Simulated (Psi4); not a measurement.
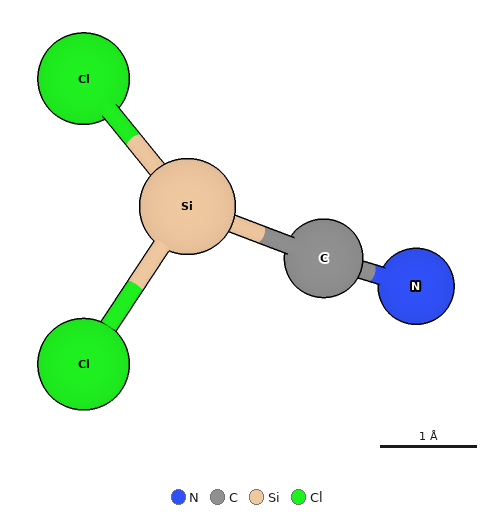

The input geometry (ball-and-stick view, seen at a tilt). Bond lengths as drawn: Cl–Si 2.03 Å, C–N 1.15 Å and C–Si 1.84 Å.

Single-point calculation of CCl2NSi

System: CCl2NSi, multiplicity 2.
Method: r2SCAN/aug-cc-pVDZ, UKS (Psi4 1.11).

The geometry comes from this level: PBE0-D4/def2-TZVP.

Input file (calc.py):
```python
import psi4

psi4.set_memory(1600000000)
psi4.set_num_threads(1)
psi4.set_output_file('output.dat', False)

molecule = psi4.geometry("""
0 2
N      1.201600    -1.321300     1.493500
C      0.679800    -0.711000     0.665600
Si    -0.019800     0.182100    -0.779800
Cl    -1.952900    -0.397300    -0.997900
Cl     0.141100     2.173800    -0.422800
units angstrom
symmetry c1
""")

psi4.set_options({
    'basis': 'aug-cc-pVDZ',
    'reference': 'uks',
    'scf_type': 'df',
    'level_shift': 0.5,
})

result = psi4.energy("r2scan")
print('E =', round(result, 9))
for k, v in sorted(psi4.core.scalar_variables().items()):
    print(f'{k:45s} {v:18.10f}')
```

Hardware: 1 thread of Intel Xeon (Granite Rapids), 16 GiB of memory available, shared host.

Run as:
```bash
python calc.py
```

Output:
```
Psi4 1.11 release

   => Loading Basis Set <=

    Name: AUG-CC-PVDZ
    Role: ORBITAL
    Keyword: BASIS

         ---------------------------------------------------------
                                   SCF
                              UKS Reference
                        1 Threads,   1525 MiB Core
         ---------------------------------------------------------

  ==> Geometry <==

    Molecular point group: c1
    Full point group: C1

    Geometry (in Angstrom), charge = 0, multiplicity = 2:

       Center              X                  Y                   Z               Mass
    ------------   -----------------  -----------------  -----------------  -----------------
         N            1.515734420317    -1.645567651153     1.837243171978    14.003074004430
         C            0.993934420317    -1.035267651153     1.009343171978    12.000000000000
         SI           0.294334420317    -0.142167651153    -0.436056828022    27.976926534650
         CL          -1.638765579683    -0.721567651153    -0.654156828022    34.968852682000
         CL           0.455234420317     1.849532348847    -0.079056828022    34.968852682000

  Running in c1 symmetry.

  Rotational constants: A =      0.08061  B =      0.07707  C =      0.04155 [cm^-1]
  Rotational constants: A =   2416.69966  B =   2310.36912  C =   1245.73887 [MHz]
  Nuclear repulsion =  295.386725315522369

  Charge       = 0
  Multiplicity = 2
  Electrons    = 61
  Nalpha       = 31
  Nbeta        = 30

  ==> Algorithm <==

  SCF Algorithm Type is DF.
  DIIS enabled.
  MOM disabled.
  Fractional occupation disabled.
  Guess Type is SAD.
  Energy threshold   = 1.00e-06
  Density threshold  = 1.00e-06
  Integral threshold = 1.00e-12

  ==> Primary Basis <==

  Basis Set: AUG-CC-PVDZ
    Blend: AUG-CC-PVDZ
    Number of shells: 51
    Number of basis functions: 127
    Number of Cartesian functions: 137
    Spherical Harmonics?: true
    Max angular momentum: 2

  ==> DFT Potential <==

   => LibXC <=

    Version 7.1.2

   => Composite Functional: R2SCAN <=

    r2SCAN Meta-GGA XC Functional  (0.1021/acs.jpclett.0c02405)

    Deriv               =              1
    GGA                 =           TRUE
    Meta                =           TRUE

    Exchange Hybrid     =          FALSE
    MP2 Hybrid          =          FALSE

   => Exchange Functionals <=

    1.0000   XC_MGGA_X_R2SCAN

   => Correlation Functionals <=

    1.0000   XC_MGGA_C_R2SCAN

   => LibXC Density Thresholds  <==

    XC_MGGA_C_R2SCAN:  1.00E-15
    XC_MGGA_X_R2SCAN:  1.00E-11

   => Molecular Quadrature <=

    Radial Scheme          =       TREUTLER
    Pruning Scheme         =           NONE
    Nuclear Scheme         =       TREUTLER

    Blocking Scheme        =         OCTREE
    BS radius alpha        =              1
    Pruning alpha          =              1
    Radial Points          =             75
    Spherical Points       =            302
    Total Points           =         109876
    Total Blocks           =            927
    Max Points             =            256
    Max Functions          =            127
    Weights Tolerance      =       1.00E-15

   => Loading Basis Set <=

    Name: (AUG-CC-PVDZ AUX)
    Role: JKFIT
    Keyword: DF_BASIS_SCF

  ==> Integral Setup <==

  DFHelper Memory: AOs need 0.072 GiB; user supplied 0.241 GiB.
  SCF_SUBTYPE=INCORE selected. In-core MEM_DF algorithm will be used.
  Using in-core AOs.

  ==> MemDFJK: Density-Fitted J/K Matrices <==

    J tasked:                   Yes
    K tasked:                    No
    wK tasked:                   No
    Memory [MiB]:               246
    Algorithm:                 Core
    Schwarz Cutoff:           1E-12
    Mask sparsity (%):       0.0496
    Fitting Condition:        1E-10

   => Auxiliary Basis Set <=

  Basis Set: (AUG-CC-PVDZ AUX)
    Blend: AUG-CC-PVDZ-JKFIT
    Number of shells: 176
    Number of basis functions: 556
    Number of Cartesian functions: 652
    Spherical Harmonics?: true
    Max angular momentum: 3

  Cached 100.0% of DFT collocation blocks in 0.877 [GiB].

  Minimum eigenvalue in the overlap matrix is 3.6444990457E-04.
  Reciprocal condition number of the overlap matrix is 5.1225396846E-05.
    Using symmetric orthogonalization.

  ==> Pre-Iterations <==

  SCF Guess: Superposition of Atomic Densities via on-the-fly atomic UHF (no occupation information).

   -------------------------
    Irrep   Nso     Nmo
   -------------------------
     A        127     127
   -------------------------
    Total     127     127
   -------------------------

  ==> Iterations <==

                           Total Energy        Delta E     RMS |[F,P]|

   @DF-UKS iter SAD: -1302.32198129749418   -1.30232e+03   0.00000e+00
   @DF-UKS iter   1: -1302.35611096499701   -3.41297e-02   5.56163e-03 ADIIS/DIIS
   @DF-UKS iter   2: -1299.31184742715982    3.04426e+00   1.63221e-02 ADIIS/DIIS/SHIFT
   @DF-UKS iter   3: -1301.03204111212085   -1.72019e+00   1.12757e-02 ADIIS/DIIS/SHIFT
   @DF-UKS iter   4: -1301.81649292315910   -7.84452e-01   7.70428e-03 ADIIS/DIIS
   @DF-UKS iter   5: -1302.62422968615260   -8.07737e-01   2.10396e-03 ADIIS/DIIS
   @DF-UKS iter   6: -1302.66659317946460   -4.23635e-02   1.17000e-03 ADIIS/DIIS
   @DF-UKS iter   7: -1302.67420602134462   -7.61284e-03   7.52835e-04 ADIIS/DIIS
   @DF-UKS iter   8: -1302.67870059324673   -4.49457e-03   1.39576e-04 ADIIS/DIIS
   @DF-UKS iter   9: -1302.67888865315467   -1.88060e-04   4.68160e-05 DIIS
   @DF-UKS iter  10: -1302.67891142120925   -2.27681e-05   1.74751e-05 DIIS
   @DF-UKS iter  11: -1302.67891504010595   -3.61890e-06   7.68161e-06 DIIS
   @DF-UKS iter  12: -1302.67891591147600   -8.71370e-07   3.85542e-06 DIIS
   @DF-UKS iter  13: -1302.67891624351250   -3.32037e-07   1.35521e-06 DIIS
   @DF-UKS iter  14: -1302.67891634383932   -1.00327e-07   3.95836e-07 DIIS
  Energy and wave function converged.

  ==> Post-Iterations <==

   Electrons on quadrature grid:
      Nalpha   =   31.0000044891 ; deviation = 4.489e-06
      Nbeta    =   30.0000045896 ; deviation = 4.590e-06
      Ntotal   =   61.0000090787 ; deviation = 9.079e-06

   @Spin Contamination Metric:   3.519069287E-03
   @S^2 Expected:                7.500000000E-01
   @S^2 Observed:                7.535190693E-01
   @S   Expected:                5.000000000E-01
   @S   Observed:                5.000000000E-01

    Orbital Energies [Eh]
    ---------------------

    Alpha Occupied:

       1A   -101.248992     2A   -101.248990     3A    -65.977484
       4A    -14.213594     5A    -10.099866     6A     -9.412417
       7A     -9.412410     8A     -7.155586     9A     -7.155584
      10A     -7.149055    11A     -7.149053    12A     -7.148340
      13A     -7.148338    14A     -5.333355    15A     -3.677086
      16A     -3.676686    17A     -3.675053    18A     -0.903652
      19A     -0.851368    20A     -0.827149    21A     -0.589857
      22A     -0.468518    23A     -0.432493    24A     -0.388640
      25A     -0.366492    26A     -0.359080    27A     -0.355093
      28A     -0.341901    29A     -0.339162    30A     -0.331895
      31A     -0.247716

    Alpha Virtual:

      32A     -0.082113    33A     -0.081194    34A     -0.003778
      35A      0.010438    36A      0.018537    37A      0.019538
      38A      0.035175    39A      0.040584    40A      0.050223
      41A      0.080417    42A      0.085511    43A      0.092480
      44A      0.092637    45A      0.102518    46A      0.116828
      47A      0.130691    48A      0.138257    49A      0.144636
      50A      0.150027    51A      0.152987    52A      0.167326
      53A      0.178523    54A      0.188652    55A      0.202502
      56A      0.209507    57A      0.221291    58A      0.228513
      59A      0.248180    60A      0.256448    61A      0.291796
      62A      0.306169    63A      0.313811    64A      0.316775
      65A      0.336137    66A      0.344718    67A      0.370928
      68A      0.378912    69A      0.384095    70A      0.398000
      71A      0.404583    72A      0.428785    73A      0.428793
      74A      0.445012    75A      0.474006    76A      0.532194
      77A      0.543153    78A      0.580848    79A      0.591914
      80A      0.601856    81A      0.620212    82A      0.633539
      83A      0.647742    84A      0.684879    85A      0.720838
      86A      0.730228    87A      0.742559    88A      0.763839
      89A      0.821446    90A      0.835685    91A      0.838441
      92A      0.843572    93A      0.865501    94A      0.884962
      95A      0.891730    96A      0.902906    97A      0.938024
      98A      0.974459    99A      0.993624   100A      1.103304
     101A      1.159978   102A      1.166908   103A      1.171949
     104A      1.185257   105A      1.209299   106A      1.235030
     107A      1.257976   108A      1.274306   109A      1.308118
     110A      1.312606   111A      1.340068   112A      1.417131
     113A      1.430224   114A      1.455122   115A      1.478678
     116A      1.535188   117A      1.607438   118A      1.652476
     119A      1.674822   120A      1.777556   121A      2.218778
     122A      2.331406   123A      2.332113   124A      2.556430
     125A      2.567570   126A      2.739140   127A      3.122625

    Beta Occupied:

       1A   -101.248022     2A   -101.248020     3A    -65.974277
       4A    -14.211897     5A    -10.099183     6A     -9.411839
       7A     -9.411832     8A     -7.154193     9A     -7.154191
      10A     -7.147850    11A     -7.147848    12A     -7.147579
      13A     -7.147577    14A     -5.330424    15A     -3.673527
      16A     -3.672277    17A     -3.669363    18A     -0.900416
      19A     -0.846440    20A     -0.822576    21A     -0.577106
      22A     -0.460671    23A     -0.427067    24A     -0.374297
      25A     -0.364290    26A     -0.356290    27A     -0.350251
      28A     -0.338193    29A     -0.335439    30A     -0.329913

    Beta Virtual:

      31A     -0.161920    32A     -0.072926    33A     -0.065135
      34A      0.000593    35A      0.024054    36A      0.026469
      37A      0.028554    38A      0.033515    39A      0.040775
      40A      0.069772    41A      0.082733    42A      0.086896
      43A      0.093479    44A      0.093611    45A      0.104653
      46A      0.113201    47A      0.132761    48A      0.141097
      49A      0.146481    50A      0.151702    51A      0.159454
      52A      0.169296    53A      0.184362    54A      0.190528
      55A      0.212808    56A      0.214425    57A      0.225271
      58A      0.233727    59A      0.253488    60A      0.259750
      61A      0.294580    62A      0.307908    63A      0.319202
      64A      0.331908    65A      0.347407    66A      0.349151
      67A      0.379285    68A      0.382952    69A      0.389393
      70A      0.399421    71A      0.412303    72A      0.431512
      73A      0.437213    74A      0.448425    75A      0.487822
      76A      0.538954    77A      0.564243    78A      0.594044
      79A      0.610469    80A      0.621823    81A      0.625177
      82A      0.637466    83A      0.661019    84A      0.691710
      85A      0.729226    86A      0.736970    87A      0.747062
      88A      0.775202    89A      0.831985    90A      0.839472
      91A      0.846424    92A      0.851694    93A      0.868503
      94A      0.890666    95A      0.898849    96A      0.910165
      97A      0.943448    98A      0.982577    99A      1.001234
     100A      1.110063   101A      1.167560   102A      1.172845
     103A      1.177533   104A      1.190515   105A      1.217247
     106A      1.244216   107A      1.263683   108A      1.282126
     109A      1.313756   110A      1.316480   111A      1.343984
     112A      1.422221   113A      1.440747   114A      1.460427
     115A      1.483693   116A      1.544697   117A      1.615089
     118A      1.661244   119A      1.680411   120A      1.783205
     121A      2.226172   122A      2.337950   123A      2.338553
     124A      2.562858   125A      2.569893   126A      2.746621
     127A      3.126148

    Final Occupation by Irrep:
              A
    DOCC [    30 ]
    SOCC [     1 ]
    NA   [    31 ]
    NB   [    30 ]

  @DF-UKS Final Energy: -1302.67891634383932

   => Energetics <=

    Nuclear Repulsion Energy =            295.3867253155223693
    One-Electron Energy =               -2384.1069980065635718
    Two-Electron Energy =                 875.6396503374146505
    DFT Exchange-Correlation Energy =     -89.5982939902126532
    Empirical Dispersion Energy =           0.0000000000000000
    VV10 Nonlocal Energy =                  0.0000000000000000
    Total Energy =                      -1302.6789163438393189

  UHF NO Occupations:
  HONO-2 :   29  A 1.9997654
  HONO-1 :   30  A 1.9988004
  HONO-0 :   31  A 1.0000000
  LUNO+0 :   32  A 0.0011996
  LUNO+1 :   33  A 0.0002346
  LUNO+2 :   34  A 0.0001537
  LUNO+3 :   35  A 0.0000734

Computation Completed

Properties will be evaluated at   0.000000,   0.000000,   0.000000 [a0]

Properties computed using the SCF density matrix

 Multipole Moments:

 ------------------------------------------------------------------------------------
     Multipole            Electronic (a.u.)      Nuclear  (a.u.)        Total (a.u.)
 ------------------------------------------------------------------------------------

 L = 1.  Multiply by 2.5417464519 to convert [e a0] to [Debye]
 Dipole X            :         -1.4095231            1.0854580           -0.3240651
 Dipole Y            :          1.4879274           -1.0308961            0.4570313
 Dipole Z            :         -1.5195027            0.6563652           -0.8631375
 Magnitude           :                                                    1.0290297

 ------------------------------------------------------------------------------------

	total time  =         17 seconds =       0.28 minutes
```

Key numbers:

| quantity | value |
| --- | --- |
| outcome | converged |
| total energy | −1302.678916 hartree |
| basis functions | 127 |
| ⟨S²⟩ | 0.754 |
| dipole moment | 2.62 D |
| wall time | 17 s |
| peak memory | 1.2 GiB |
